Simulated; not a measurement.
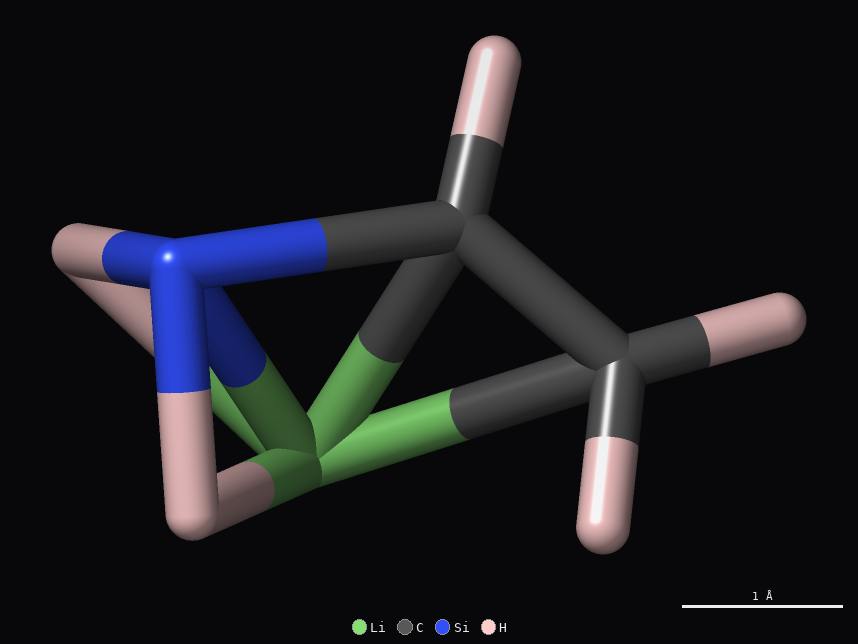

Source: calculation with the program.

Stick drawing of a structure. Every bond is drawn as one stick, whatever its order.

Which formula does it have?

C2H5LiSi, 9 atoms: 2 carbon, 5 hydrogen, 1 lithium and 1 silicon.

What is the point group of this geometry?

C1.

How many sets of symmetry-equivalent atoms are there?

9: 1 Li, 1 C, 1 C, 1 Si, 1 H, 1 H, 1 H, 1 H, 1 H.

Count the bonded pairs by element.

3 C–H, 2 C–Li, 2 Li–H, 2 Si–H, 1 C–C, 1 Li–Si, 1 C–Si. Sticks follow a distance rule.

Timing: a run of the PBE0-D4/def2-TZVP calculation behind this (9 atoms in its input) took 22 s (wall time) on 2 threads of Arm Neoverse V2. The host was shared with other jobs. The program was a development build.
